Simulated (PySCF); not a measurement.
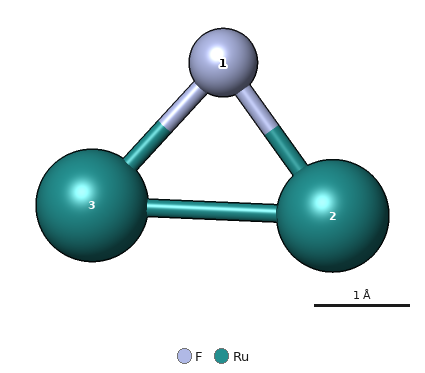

Figure 1. The structure as given in the input (ball-and-stick view, seen on its broad side; atoms are numbered from 1 in the order of the input). Sticks mark near contacts.

# Frequency calculation of Ru₂F (charge +1)

- system: Ru₂F, charge +1
- method: UKS-based PBE0, F def2-TZVP, Ru def2-TZVP with ECP28; non-relativistic Hamiltonian with a scalar-relativistic core potential; density fitting (PySCF 2.14.0)

### Input
```python
from pyscf import gto, scf, dft
mol = gto.M(atom='''
F     -1.430139     0.034401    -0.000000
Ru     0.117668     1.272580    -0.000000
Ru     0.149677    -1.279671     0.000000''',
    basis={'F': 'def2-TZVP', 'Ru': 'def2-TZVP'},
    ecp={'Ru': 'def2-TZVP'},
    charge=1, spin=0)
mf = dft.UKS(mol, xc='PBE0')
mf.grids.atom_grid = (75, 302)
aux = {'F': 'def2-universal-JKFIT', 'Ru': 'def2-universal-JKFIT'}
mf = mf.density_fit(auxbasis=aux)
mf.conv_tol = 1e-09
mf.diis_space = 10
mf.max_cycle = 60
mf.verbose = 4
mf.kernel()
```

The script is an equivalent of the set-up of the self-consistent field. The run itself was carried out by a driver, which started from the orbitals of the step before it where there was one and computed the further properties.

Run on 4 threads of AMD EPYC (Zen 5), 24 GiB of memory available, shared host.

Launched with:
```bash
OMP_NUM_THREADS=4 python axn.py task.json out
```

### The program's output
```
init E= -289.19837685931
  alpha nocc = 20  HOMO = -0.431873119495344  LUMO = -0.308694985085464
  beta  nocc = 20  HOMO = -0.418916378158414  LUMO = -0.308694985085464
  HOMO = -0.418916378158  LUMO = -0.308694985085  gap/eV = 2.99928
cycle= 1 E= -289.198376859374  delta_E= -6.37e-11  |g|= 3.12e-06  |ddm|= 1.28e-05
  alpha nocc = 20  HOMO = -0.43187247663113  LUMO = -0.308694858971314
  beta  nocc = 20  HOMO = -0.418916853087525  LUMO = -0.308694858971314
  HOMO = -0.418916853088  LUMO = -0.308694858971  gap/eV = 2.99929
Extra cycle  E= -289.198376859439  delta_E= -6.49e-11  |g|= 5.19e-06  |ddm|= 1.4e-05
converged SCF energy = -289.198376859439  <S^2> = 2.4619601  2S+1 = 3.293606
```

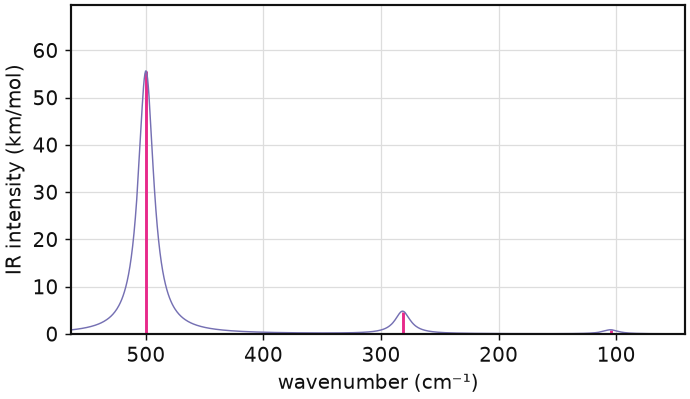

Figure 2. Harmonic infrared spectrum, unscaled: sticks (degenerate modes added up, dark ones marked on the axis) with a Lorentzian envelope of 16 cm⁻¹ full width, scaled to the tallest stick. 3 modes from 105 to 500 cm⁻¹, none imaginary. The strongest line is at 500 cm⁻¹ (56 km/mol). All modes, in cm⁻¹ (km/mol): 105 (0.9), 282 (4.7), 500 (56).

### Summary

| quantity | value |
| --- | --- |
| outcome | converged |
| total energy | −289.198377 hartree |
| ⟨S²⟩ | 2.462 |
| HOMO | −11.40 eV |
| LUMO | −8.40 eV |
| zero-point energy | 0.002020 hartree |
| wavenumbers, lowest and highest | 105 and 500 cm⁻¹ |
| wall time | 66 s (CPU time 4.3 min) |
| peak memory | 1.2 GiB |

### Notes

Checks after the run noted: spin contamination. ⟨S²⟩ is 2.46 against 0.00 for a pure state: the solution is spin-contaminated.
